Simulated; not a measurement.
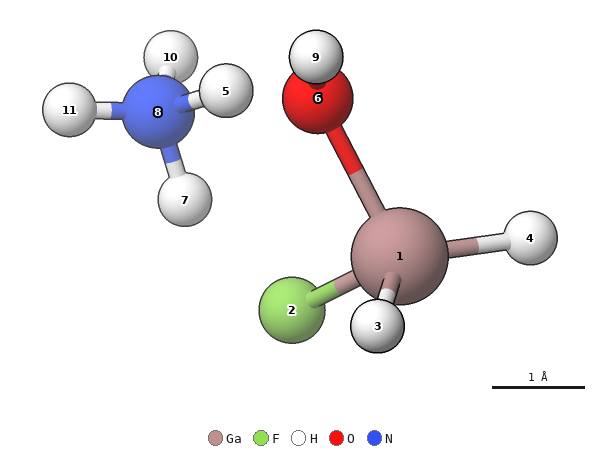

Fig. 1: The starting structure (ball-and-stick view, seen at a tilt; atoms are numbered from 1 in the order of the input). Sticks mark near contacts. Bond lengths as drawn: F–Ga 1.84 Å, Ga–H 1.58 to 1.59 Å, Ga–O 1.95 Å, H–N 1.01 to 1.16 Å and H–O 0.94 Å.

# Molecular dynamics of GaNH₇OF (part 1 of 3)

The run: molecular dynamics of GaNH₇OF. Method and program: RHF/def2-SVP.

It belongs to a series of runs on one base structure; here: dynamics from the highest image of the converged band. Figures and captions count atoms from 1; the log counts them from 0 in places.

### The input
```yaml
crystal:
  periodic: [false, false, false]
  atoms:
    - { symbol: Ga, position_ang: [0.335106, -1.689584, -0.449704] }
    - { symbol: F, position_ang: [1.424095, -0.640566, 0.59954] }
    - { symbol: H, position_ang: [1.008905, -1.962137, -1.858908] }
    - { symbol: H, position_ang: [-0.315024, -2.819987, 0.445216] }
    - { symbol: H, position_ang: [-0.58095, 0.833571, -0.010037] }
    - { symbol: O, position_ang: [-0.945599, -0.242334, -0.68721] }
    - { symbol: H, position_ang: [0.780292, 0.962132, 0.942027] }
    - { symbol: "N", position_ang: [-0.019129, 1.557422, 0.70852] }
    - { symbol: H, position_ang: [-1.430591, -0.182718, -1.495132] }
    - { symbol: H, position_ang: [-0.548344, 1.77625, 1.536292] }
    - { symbol: H, position_ang: [0.29144, 2.40795, 0.269394] }
basis:
  gaussian: { orbitals: def2-SVP }
hamiltonian:
  xc: hf
md:
  timestep: 0.5
  n_steps: 200
  ensemble: nve
  temperature: 100.0
  initial_velocities: maxwell_boltzmann
  seed: 5502
```

Run as:
```bash
dft run input.yaml --threads 2 --pin off --max-ram 3072MiB --backend cpu --events-out ev --progress --plain --runs-dir out
```

### The program's output
```
Engine: dft, aarch64-unknown-linux-gnu
Functional definition: HF
  exchange = exact_x
  correlation = 0
1158 factors; integrals over basis functions are off by at most 3.0e-4 eV
mean field evaluation 1: about -58655.8015 eV, gradient 4.5e1 eV
mean field evaluation 2: about -58655.8566 eV, gradient 4.5e1 eV
mean field evaluation 4: about -58659.6436 eV, gradient 3.1e0 eV
mean field evaluation 8: about -58659.6813 eV, gradient 1.2e-4 eV
mean field -58659.68133875 eV, -2155.7035282392 hartree, gradient 1.5e-5 eV, S^2 0.000000; 0 other end points of the search recorded, 0 dependent functions left out
the calculation of the forces begins
reference -58659.68133875 eV, -2155.7035282392 hartree; 31, 31 occupied and 78, 78 virtual orbitals, 1158 factors
md step     0: t =     0.00 fs  T =   100.0 K  F+E_penalty+E_count = -58659.68133875 eV  E_kin = 0.116334 eV  conserved = -58659.56500476 eV  (33 SCF iters)
these checks for a lower state are left out or cut short: starts, cluster_reference, orbital_swaps, neighbouring_geometries, increment
1158 factors; integrals over basis functions are off by at most 3.0e-4 eV
mean field evaluation 16: about -58659.6792 eV, gradient 4.6e-3 eV
mean field -58659.67923478 eV, -2155.7034509195 hartree, gradient 5.3e-5 eV, S^2 0.000000; 0 other end points of the search recorded, 0 dependent functions left out
the calculation of the forces begins
reference -58659.67923478 eV, -2155.7034509195 hartree; 31, 31 occupied and 78, 78 virtual orbitals, 1158 factors
md step     1: t =     0.50 fs  T =    98.2 K  F+E_penalty+E_count = -58659.67923478 eV  E_kin = 0.114261 eV  conserved = -58659.56497329 eV  (33 SCF iters)
[... from here on the SCF iterations and repeated set-up lines of each step are left out, up to the last step ...]
md step     2: t =     1.00 fs  T =    93.2 K  F+E_penalty+E_count = -58659.67332920 eV  E_kin = 0.108445 eV  conserved = -58659.56488434 eV  (33 SCF iters)
md step     3: t =     1.50 fs  T =    86.2 K  F+E_penalty+E_count = -58659.66502051 eV  E_kin = 0.100247 eV  conserved = -58659.56477393 eV  (33 SCF iters)
md step     4: t =     2.00 fs  T =    78.5 K  F+E_penalty+E_count = -58659.65604084 eV  E_kin = 0.091357 eV  conserved = -58659.56468359 eV  (33 SCF iters)
md step     5: t =     2.50 fs  T =    71.5 K  F+E_penalty+E_count = -58659.64781474 eV  E_kin = 0.083175 eV  conserved = -58659.56463983 eV  (24 SCF iters)
md step     6: t =     3.00 fs  T =    65.7 K  F+E_penalty+E_count = -58659.64104498 eV  E_kin = 0.076402 eV  conserved = -58659.56464320 eV  (25 SCF iters)
md step     7: t =     3.50 fs  T =    61.1 K  F+E_penalty+E_count = -58659.63570245 eV  E_kin = 0.071032 eV  conserved = -58659.56467056 eV  (25 SCF iters)
md step     8: t =     4.00 fs  T =    57.3 K  F+E_penalty+E_count = -58659.63138186 eV  E_kin = 0.066692 eV  conserved = -58659.56469020 eV  (26 SCF iters)
md step     9: t =     4.50 fs  T =    54.2 K  F+E_penalty+E_count = -58659.62778984 eV  E_kin = 0.063109 eV  conserved = -58659.56468094 eV  (25 SCF iters)
md step    10: t =     5.00 fs  T =    51.9 K  F+E_penalty+E_count = -58659.62507118 eV  E_kin = 0.060426 eV  conserved = -58659.56464475 eV  (26 SCF iters)
md step    11: t =     5.50 fs  T =    50.9 K  F+E_penalty+E_count = -58659.62378136 eV  E_kin = 0.059177 eV  conserved = -58659.56460471 eV  (25 SCF iters)
md step    12: t =     6.00 fs  T =    51.5 K  F+E_penalty+E_count = -58659.62452802 eV  E_kin = 0.059936 eV  conserved = -58659.56459168 eV  (25 SCF iters)
md step    13: t =     6.50 fs  T =    54.0 K  F+E_penalty+E_count = -58659.62749835 eV  E_kin = 0.062873 eV  conserved = -58659.56462490 eV  (25 SCF iters)
md step    14: t =     7.00 fs  T =    58.0 K  F+E_penalty+E_count = -58659.63216166 eV  E_kin = 0.067461 eV  conserved = -58659.56470094 eV  (26 SCF iters)
md step    15: t =     7.50 fs  T =    62.3 K  F+E_penalty+E_count = -58659.63732333 eV  E_kin = 0.072528 eV  conserved = -58659.56479488 eV  (26 SCF iters)
md step    16: t =     8.00 fs  T =    65.9 K  F+E_penalty+E_count = -58659.64150624 eV  E_kin = 0.076632 eV  conserved = -58659.56487382 eV  (26 SCF iters)
md step    17: t =     8.50 fs  T =    67.5 K  F+E_penalty+E_count = -58659.64346497 eV  E_kin = 0.078554 eV  conserved = -58659.56491124 eV  (26 SCF iters)
md step    18: t =     9.00 fs  T =    66.8 K  F+E_penalty+E_count = -58659.64260300 eV  E_kin = 0.077706 eV  conserved = -58659.56489725 eV  (26 SCF iters)
md step    19: t =     9.50 fs  T =    63.9 K  F+E_penalty+E_count = -58659.63912906 eV  E_kin = 0.074288 eV  conserved = -58659.56484154 eV  (26 SCF iters)
md step    20: t =    10.00 fs  T =    59.4 K  F+E_penalty+E_count = -58659.63390639 eV  E_kin = 0.069138 eV  conserved = -58659.56476855 eV  (25 SCF iters)
md step    21: t =    10.50 fs  T =    54.5 K  F+E_penalty+E_count = -58659.62807125 eV  E_kin = 0.063365 eV  conserved = -58659.56470657 eV  (26 SCF iters)
md step    22: t =    11.00 fs  T =    49.8 K  F+E_penalty+E_count = -58659.62259573 eV  E_kin = 0.057920 eV  conserved = -58659.56467533 eV  (26 SCF iters)
md step    23: t =    11.50 fs  T =    45.8 K  F+E_penalty+E_count = -58659.61799644 eV  E_kin = 0.053324 eV  conserved = -58659.56467264 eV  (26 SCF iters)
md step    24: t =    12.00 fs  T =    42.7 K  F+E_penalty+E_count = -58659.61434024 eV  E_kin = 0.049658 eV  conserved = -58659.56468264 eV  (34 SCF iters)
md step    25: t =    12.50 fs  T =    40.2 K  F+E_penalty+E_count = -58659.61149495 eV  E_kin = 0.046811 eV  conserved = -58659.56468414 eV  (25 SCF iters)
md step    26: t =    13.00 fs  T =    38.5 K  F+E_penalty+E_count = -58659.60944988 eV  E_kin = 0.044783 eV  conserved = -58659.56466686 eV  (26 SCF iters)
md step    27: t =    13.50 fs  T =    37.7 K  F+E_penalty+E_count = -58659.60847329 eV  E_kin = 0.043836 eV  conserved = -58659.56463769 eV  (26 SCF iters)
md step    28: t =    14.00 fs  T =    38.2 K  F+E_penalty+E_count = -58659.60901133 eV  E_kin = 0.044397 eV  conserved = -58659.56461441 eV  (25 SCF iters)
md step    29: t =    14.50 fs  T =    40.2 K  F+E_penalty+E_count = -58659.61142021 eV  E_kin = 0.046809 eV  conserved = -58659.56461165 eV  (25 SCF iters)
md step    30: t =    15.00 fs  T =    43.9 K  F+E_penalty+E_count = -58659.61573036 eV  E_kin = 0.051094 eV  conserved = -58659.56463628 eV  (25 SCF iters)
md step    31: t =    15.50 fs  T =    48.9 K  F+E_penalty+E_count = -58659.62156165 eV  E_kin = 0.056880 eV  conserved = -58659.56468144 eV  (26 SCF iters)
md step    32: t =    16.00 fs  T =    54.6 K  F+E_penalty+E_count = -58659.62821185 eV  E_kin = 0.063475 eV  conserved = -58659.56473649 eV  (26 SCF iters)
md step    33: t =    16.50 fs  T =    60.2 K  F+E_penalty+E_count = -58659.63482056 eV  E_kin = 0.070030 eV  conserved = -58659.56479069 eV  (26 SCF iters)
md step    34: t =    17.00 fs  T =    65.1 K  F+E_penalty+E_count = -58659.64054138 eV  E_kin = 0.075707 eV  conserved = -58659.56483462 eV  (26 SCF iters)
md step    35: t =    17.50 fs  T =    68.6 K  F+E_penalty+E_count = -58659.64469536 eV  E_kin = 0.079836 eV  conserved = -58659.56485970 eV  (26 SCF iters)
md step    36: t =    18.00 fs  T =    70.5 K  F+E_penalty+E_count = -58659.64690017 eV  E_kin = 0.082039 eV  conserved = -58659.56486073 eV  (26 SCF iters)
md step    37: t =    18.50 fs  T =    70.8 K  F+E_penalty+E_count = -58659.64714652 eV  E_kin = 0.082308 eV  conserved = -58659.56483865 eV  (27 SCF iters)
md step    38: t =    19.00 fs  T =    69.6 K  F+E_penalty+E_count = -58659.64578145 eV  E_kin = 0.080980 eV  conserved = -58659.56480125 eV  (26 SCF iters)
md step    39: t =    19.50 fs  T =    67.6 K  F+E_penalty+E_count = -58659.64338752 eV  E_kin = 0.078627 eV  conserved = -58659.56476072 eV  (25 SCF iters)
md step    40: t =    20.00 fs  T =    65.2 K  F+E_penalty+E_count = -58659.64059997 eV  E_kin = 0.075873 eV  conserved = -58659.56472731 eV  (25 SCF iters)
md step    41: t =    20.50 fs  T =    63.0 K  F+E_penalty+E_count = -58659.63794551 eV  E_kin = 0.073238 eV  conserved = -58659.56470774 eV  (26 SCF iters)
md step    42: t =    21.00 fs  T =    61.1 K  F+E_penalty+E_count = -58659.63574862 eV  E_kin = 0.071048 eV  conserved = -58659.56470053 eV  (25 SCF iters)
md step    43: t =    21.50 fs  T =    59.7 K  F+E_penalty+E_count = -58659.63412560 eV  E_kin = 0.069421 eV  conserved = -58659.56470415 eV  (26 SCF iters)
md step    44: t =    22.00 fs  T =    58.7 K  F+E_penalty+E_count = -58659.63302085 eV  E_kin = 0.068307 eV  conserved = -58659.56471365 eV  (26 SCF iters)
md step    45: t =    22.50 fs  T =    58.1 K  F+E_penalty+E_count = -58659.63228798 eV  E_kin = 0.067566 eV  conserved = -58659.56472187 eV  (26 SCF iters)
md step    46: t =    23.00 fs  T =    57.7 K  F+E_penalty+E_count = -58659.63180169 eV  E_kin = 0.067080 eV  conserved = -58659.56472216 eV  (26 SCF iters)
md step    47: t =    23.50 fs  T =    57.5 K  F+E_penalty+E_count = -58659.63155841 eV  E_kin = 0.066846 eV  conserved = -58659.56471193 eV  (26 SCF iters)
md step    48: t =    24.00 fs  T =    57.6 K  F+E_penalty+E_count = -58659.63170127 eV  E_kin = 0.067002 eV  conserved = -58659.56469948 eV  (26 SCF iters)
md step    49: t =    24.50 fs  T =    58.2 K  F+E_penalty+E_count = -58659.63241186 eV  E_kin = 0.067716 eV  conserved = -58659.56469609 eV  (26 SCF iters)
md step    50: t =    25.00 fs  T =    59.3 K  F+E_penalty+E_count = -58659.63372735 eV  E_kin = 0.069015 eV  conserved = -58659.56471198 eV  (26 SCF iters)
md step    51: t =    25.50 fs  T =    60.7 K  F+E_penalty+E_count = -58659.63538362 eV  E_kin = 0.070635 eV  conserved = -58659.56474842 eV  (35 SCF iters)
md step    52: t =    26.00 fs  T =    61.9 K  F+E_penalty+E_count = -58659.63680433 eV  E_kin = 0.072011 eV  conserved = -58659.56479350 eV  (25 SCF iters)
md step    53: t =    26.50 fs  T =    62.3 K  F+E_penalty+E_count = -58659.63728456 eV  E_kin = 0.072457 eV  conserved = -58659.56482728 eV  (25 SCF iters)
md step    54: t =    27.00 fs  T =    61.4 K  F+E_penalty+E_count = -58659.63630207 eV  E_kin = 0.071470 eV  conserved = -58659.56483215 eV  (26 SCF iters)
md step    55: t =    27.50 fs  T =    59.3 K  F+E_penalty+E_count = -58659.63380051 eV  E_kin = 0.069001 eV  conserved = -58659.56479941 eV  (27 SCF iters)
md step    56: t =    28.00 fs  T =    56.3 K  F+E_penalty+E_count = -58659.63029321 eV  E_kin = 0.065552 eV  conserved = -58659.56474143 eV  (27 SCF iters)
md step    57: t =    28.50 fs  T =    53.3 K  F+E_penalty+E_count = -58659.62668052 eV  E_kin = 0.061997 eV  conserved = -58659.56468354 eV  (25 SCF iters)
md step    58: t =    29.00 fs  T =    50.9 K  F+E_penalty+E_count = -58659.62385848 eV  E_kin = 0.059206 eV  conserved = -58659.56465258 eV  (25 SCF iters)
md step    59: t =    29.50 fs  T =    49.6 K  F+E_penalty+E_count = -58659.62230749 eV  E_kin = 0.057646 eV  conserved = -58659.56466145 eV  (25 SCF iters)
md step    60: t =    30.00 fs  T =    49.2 K  F+E_penalty+E_count = -58659.62189300 eV  E_kin = 0.057192 eV  conserved = -58659.56470145 eV  (25 SCF iters)
md step    61: t =    30.50 fs  T =    49.2 K  F+E_penalty+E_count = -58659.62199875 eV  E_kin = 0.057252 eV  conserved = -58659.56474684 eV  (26 SCF iters)
md step    62: t =    31.00 fs  T =    49.1 K  F+E_penalty+E_count = -58659.62192087 eV  E_kin = 0.057150 eV  conserved = -58659.56477047 eV  (26 SCF iters)
md step    63: t =    31.50 fs  T =    48.6 K  F+E_penalty+E_count = -58659.62129106 eV  E_kin = 0.056533 eV  conserved = -58659.56475849 eV  (26 SCF iters)
md step    64: t =    32.00 fs  T =    47.8 K  F+E_penalty+E_count = -58659.62029004 eV  E_kin = 0.055572 eV  conserved = -58659.56471828 eV  (26 SCF iters)
md step    65: t =    32.50 fs  T =    47.2 K  F+E_penalty+E_count = -58659.61953695 eV  E_kin = 0.054865 eV  conserved = -58659.56467179 eV  (25 SCF iters)
md step    66: t =    33.00 fs  T =    47.4 K  F+E_penalty+E_count = -58659.61973707 eV  E_kin = 0.055089 eV  conserved = -58659.56464763 eV  (26 SCF iters)
md step    67: t =    33.50 fs  T =    48.7 K  F+E_penalty+E_count = -58659.62126466 eV  E_kin = 0.056604 eV  conserved = -58659.56466100 eV  (25 SCF iters)
md step    68: t =    34.00 fs  T =    50.9 K  F+E_penalty+E_count = -58659.62391211 eV  E_kin = 0.059202 eV  conserved = -58659.56470994 eV  (26 SCF iters)
md step    69: t =    34.50 fs  T =    53.4 K  F+E_penalty+E_count = -58659.62691898 eV  E_kin = 0.062145 eV  conserved = -58659.56477413 eV  (26 SCF iters)
md step    70: t =    35.00 fs  T =    55.4 K  F+E_penalty+E_count = -58659.62928996 eV  E_kin = 0.064467 eV  conserved = -58659.56482299 eV  (26 SCF iters)
md step    71: t =    35.50 fs  T =    56.3 K  F+E_penalty+E_count = -58659.63027098 eV  E_kin = 0.065441 eV  conserved = -58659.56483019 eV  (26 SCF iters)
md step    72: t =    36.00 fs  T =    55.8 K  F+E_penalty+E_count = -58659.62975625 eV  E_kin = 0.064968 eV  conserved = -58659.56478798 eV  (25 SCF iters)
md step    73: t =    36.50 fs  T =    54.7 K  F+E_penalty+E_count = -58659.62839779 eV  E_kin = 0.063682 eV  conserved = -58659.56471542 eV  (25 SCF iters)
md step    74: t =    37.00 fs  T =    53.9 K  F+E_penalty+E_count = -58659.62730815 eV  E_kin = 0.062657 eV  conserved = -58659.56465083 eV  (25 SCF iters)
md step    75: t =    37.50 fs  T =    54.0 K  F+E_penalty+E_count = -58659.62747642 eV  E_kin = 0.062846 eV  conserved = -58659.56463003 eV  (26 SCF iters)
md step    76: t =    38.00 fs  T =    55.5 K  F+E_penalty+E_count = -58659.62922004 eV  E_kin = 0.064555 eV  conserved = -58659.56466508 eV  (26 SCF iters)
md step    77: t =    38.50 fs  T =    57.8 K  F+E_penalty+E_count = -58659.63200257 eV  E_kin = 0.067266 eV  conserved = -58659.56473624 eV  (26 SCF iters)
md step    78: t =    39.00 fs  T =    60.1 K  F+E_penalty+E_count = -58659.63473361 eV  E_kin = 0.069929 eV  conserved = -58659.56480467 eV  (26 SCF iters)
md step    79: t =    39.50 fs  T =    61.5 K  F+E_penalty+E_count = -58659.63636126 eV  E_kin = 0.071525 eV  conserved = -58659.56483588 eV  (35 SCF iters)
md step    80: t =    40.00 fs  T =    61.5 K  F+E_penalty+E_count = -58659.63640289 eV  E_kin = 0.071585 eV  conserved = -58659.56481812 eV  (34 SCF iters)
md step    81: t =    40.50 fs  T =    60.5 K  F+E_penalty+E_count = -58659.63513213 eV  E_kin = 0.070367 eV  conserved = -58659.56476526 eV  (27 SCF iters)
md step    82: t =    41.00 fs  T =    59.0 K  F+E_penalty+E_count = -58659.63336661 eV  E_kin = 0.068659 eV  conserved = -58659.56470720 eV  (25 SCF iters)
md step    83: t =    41.50 fs  T =    57.9 K  F+E_penalty+E_count = -58659.63200722 eV  E_kin = 0.067334 eV  conserved = -58659.56467348 eV  (25 SCF iters)
md step    84: t =    42.00 fs  T =    57.5 K  F+E_penalty+E_count = -58659.63157763 eV  E_kin = 0.066898 eV  conserved = -58659.56467982 eV  (25 SCF iters)
md step    85: t =    42.50 fs  T =    57.8 K  F+E_penalty+E_count = -58659.63197869 eV  E_kin = 0.067257 eV  conserved = -58659.56472162 eV  (26 SCF iters)
md step    86: t =    43.00 fs  T =    58.3 K  F+E_penalty+E_count = -58659.63256081 eV  E_kin = 0.067784 eV  conserved = -58659.56477636 eV  (26 SCF iters)
md step    87: t =    43.50 fs  T =    58.2 K  F+E_penalty+E_count = -58659.63247580 eV  E_kin = 0.067661 eV  conserved = -58659.56481447 eV  (25 SCF iters)
md step    88: t =    44.00 fs  T =    57.0 K  F+E_penalty+E_count = -58659.63114020 eV  E_kin = 0.066326 eV  conserved = -58659.56481460 eV  (27 SCF iters)
md step    89: t =    44.50 fs  T =    54.8 K  F+E_penalty+E_count = -58659.62857412 eV  E_kin = 0.063802 eV  conserved = -58659.56477237 eV  (26 SCF iters)
md step    90: t =    45.00 fs  T =    52.2 K  F+E_penalty+E_count = -58659.62543980 eV  E_kin = 0.060731 eV  conserved = -58659.56470851 eV  (25 SCF iters)
md step    91: t =    45.50 fs  T =    49.9 K  F+E_penalty+E_count = -58659.62272889 eV  E_kin = 0.058074 eV  conserved = -58659.56465463 eV  (25 SCF iters)
md step    92: t =    46.00 fs  T =    48.7 K  F+E_penalty+E_count = -58659.62127696 eV  E_kin = 0.056640 eV  conserved = -58659.56463646 eV  (26 SCF iters)
md step    93: t =    46.50 fs  T =    48.7 K  F+E_penalty+E_count = -58659.62137059 eV  E_kin = 0.056711 eV  conserved = -58659.56465944 eV  (26 SCF iters)
md step    94: t =    47.00 fs  T =    49.8 K  F+E_penalty+E_count = -58659.62266127 eV  E_kin = 0.057953 eV  conserved = -58659.56470782 eV  (25 SCF iters)
md step    95: t =    47.50 fs  T =    51.3 K  F+E_penalty+E_count = -58659.62440482 eV  E_kin = 0.059649 eV  conserved = -58659.56475558 eV  (25 SCF iters)
md step    96: t =    48.00 fs  T =    52.5 K  F+E_penalty+E_count = -58659.62586125 eV  E_kin = 0.061080 eV  conserved = -58659.56478151 eV  (25 SCF iters)
md step    97: t =    48.50 fs  T =    53.2 K  F+E_penalty+E_count = -58659.62662386 eV  E_kin = 0.061845 eV  conserved = -58659.56477928 eV  (26 SCF iters)
md step    98: t =    49.00 fs  T =    53.3 K  F+E_penalty+E_count = -58659.62672011 eV  E_kin = 0.061963 eV  conserved = -58659.56475694 eV  (26 SCF iters)
md step    99: t =    49.50 fs  T =    53.1 K  F+E_penalty+E_count = -58659.62647946 eV  E_kin = 0.061746 eV  conserved = -58659.56473369 eV  (26 SCF iters)
md step   100: t =    50.00 fs  T =    52.9 K  F+E_penalty+E_count = -58659.62626460 eV  E_kin = 0.061541 eV  conserved = -58659.56472348 eV  (25 SCF iters)
md step   101: t =    50.50 fs  T =    52.9 K  F+E_penalty+E_count = -58659.62624411 eV  E_kin = 0.061513 eV  conserved = -58659.56473123 eV  (24 SCF iters)
md step   102: t =    51.00 fs  T =    52.9 K  F+E_penalty+E_count = -58659.62631024 eV  E_kin = 0.061560 eV  conserved = -58659.56475061 eV  (27 SCF iters)
md step   103: t =    51.50 fs  T =    52.8 K  F+E_penalty+E_count = -58659.62617244 eV  E_kin = 0.061404 eV  conserved = -58659.56476889 eV  (27 SCF iters)
md step   104: t =    52.00 fs  T =    52.2 K  F+E_penalty+E_count = -58659.62555416 eV  E_kin = 0.060780 eV  conserved = -58659.56477417 eV  (27 SCF iters)
md step   105: t =    52.50 fs  T =    51.2 K  F+E_penalty+E_count = -58659.62437544 eV  E_kin = 0.059614 eV  conserved = -58659.56476180 eV  (27 SCF iters)
```

The run behind this (11 atoms in its input) needed 4.7 min of wall time on 2 threads of Arm Neoverse V1, with a peak memory of 0.23 GiB. The host was shared, and the program was a development build.
